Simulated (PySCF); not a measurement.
# NMR shielding calculation, with input and output: C$_{3}$H$_{6}$S$_{2}$

C$_{3}$H$_{6}$S$_{2}$, computed with GIAO LC-wPBE/cc-pVDZ NMR shielding, non-relativistic, gas phase (PySCF 2.14.0).

Some settings of this run were made unusual or wrong on purpose. The geometry comes from this level: GFN2-xTB. Figures and captions count atoms from 1; the log counts them from 0 in places.

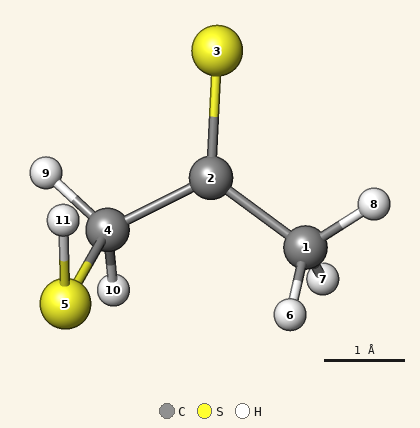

*The input geometry (ball-and-stick view, seen at a tilt; atoms are numbered from 1 in the order of the input).*

## What the run reported

```json
{"quantity": "outcome", "value": "converged"}
{"quantity": "total energy", "value": "−913.986842 hartree"}
{"quantity": "HOMO", "value": "−9.13 eV"}
{"quantity": "LUMO", "value": "0.10 eV"}
{"quantity": "dipole moment", "value": "1.62 D"}
{"quantity": "isotropic shielding, C", "value": "−72.9 to 166.5 ppm"}
{"quantity": "isotropic shielding, S", "value": "−440.1 to 602.8 ppm"}
{"quantity": "isotropic shielding, H", "value": "27.7 to 30.0 ppm"}
{"quantity": "hardware", "value": "1 CPU thread, shared host"}
{"quantity": "wall time", "value": "19 s"}
{"quantity": "peak memory", "value": "0.55 GiB"}
```

## What went wrong

Some settings of this run were drawn to be unusual or wrong. It converged; results that depend on the unusual settings are not reference values.

## Input file
```
{"job": {"kind": "nmr", "xc": "LC-wPBE", "basis": "cc-pVDZ", "pop": false, "scf": {"guess": "1e", "max_cycle": 61}}, "charge": 0, "multiplicity": 1}
C     -1.413865    -0.141006    -0.329475
C     -0.250472    -0.224621     0.590623
S     -0.394599    -0.089533     2.204279
C      1.087987    -0.406761    -0.031553
S      1.601792     1.157924    -0.853934
H     -1.211059     0.570030    -1.130591
H     -1.583515    -1.114663    -0.792413
H     -2.310883     0.155319     0.206439
H      1.847748    -0.670579     0.702777
H      1.067628    -1.140049    -0.838527
H      1.564662     1.906609     0.246411
```

The first line tells a small driver script what to run in PySCF; the rest is the geometry in Å.

Launched with:
```bash
OMP_NUM_THREADS=1 python <driver script> task.json out
```

## The program's output
```
final grid: 89352 points
cycle   1  E = -823.2274169091  dE =  5.377e+01  |g| = 1.018e+01  |ddm| = 1.100e+02
cycle   2  E = -878.6121700792  dE = -5.538e+01  |g| = 7.095e+00  |ddm| = 9.885e+01
cycle   3  E = -900.5261273551  dE = -2.191e+01  |g| = 5.883e+00  |ddm| = 3.994e+01
cycle   4  E = -905.2558073560  dE = -4.730e+00  |g| = 3.874e+00  |ddm| = 1.739e+01
cycle   5  E = -908.3514204702  dE = -3.096e+00  |g| = 3.240e+00  |ddm| = 1.561e+01
cycle   6  E = -913.8640114927  dE = -5.513e+00  |g| = 6.101e-01  |ddm| = 9.077e+00
cycle   7  E = -913.9519981956  dE = -8.799e-02  |g| = 3.553e-01  |ddm| = 1.985e+00
cycle   8  E = -913.9837191389  dE = -3.172e-02  |g| = 9.329e-02  |ddm| = 6.948e-01
cycle   9  E = -913.9863692592  dE = -2.650e-03  |g| = 3.403e-02  |ddm| = 2.022e-01
cycle  10  E = -913.9867980483  dE = -4.288e-04  |g| = 8.142e-03  |ddm| = 7.328e-02
cycle  11  E = -913.9868383156  dE = -4.027e-05  |g| = 2.337e-03  |ddm| = 2.675e-02
cycle  12  E = -913.9868410496  dE = -2.734e-06  |g| = 7.660e-04  |ddm| = 5.884e-03
cycle  13  E = -913.9868415164  dE = -4.668e-07  |g| = 3.603e-04  |ddm| = 2.532e-03
cycle  14  E = -913.9868415973  dE = -8.092e-08  |g| = 1.288e-04  |ddm| = 1.193e-03
cycle  15  E = -913.9868416291  dE = -3.180e-08  |g| = 5.105e-05  |ddm| = 6.678e-04
cycle  16  E = -913.9868416349  dE = -5.802e-09  |g| = 2.322e-05  |ddm| = 3.382e-04
cycle  17  E = -913.9868416361  dE = -1.181e-09  |g| = 1.249e-05  |ddm| = 1.529e-04
cycle  18  E = -913.9868416368  dE = -7.478e-10  |g| = 6.283e-06  |ddm| = 1.042e-04
converged SCF energy = -913.9868416368

GIAO shielding tensors (ppm)
atom      isotropic    diamagn.    paramagn.     s11        s22        s33       span
  0 C      166.521     247.149     -80.628    143.713    155.845    200.006     56.293
  1 C      -72.938     251.440    -324.378   -252.196   -130.569    163.951    416.148
  2 S     -440.147    1059.542   -1499.689  -1620.104   -324.420    624.083   2244.186
  3 C      158.995     246.971     -87.977    142.448    150.498    184.038     41.590
  4 S      602.787    1055.519    -452.732    456.043    520.379    831.938    375.895
  5 H       27.969      29.928      -1.960     23.525     29.991     30.389      6.863
  6 H       29.332      29.160       0.172     25.790     28.355     33.850      8.060
  7 H       28.796      29.311      -0.515     25.108     28.812     32.467      7.360
  8 H       27.739      30.171      -2.432     23.365     26.681     33.171      9.805
  9 H       28.487      30.468      -1.980     25.424     26.763     33.275      7.850
 10 H       30.043      30.720      -0.677     23.491     28.277     38.362     14.871
```

Hardware used: one thread of Arm Neoverse V2. The machine was shared with other jobs.
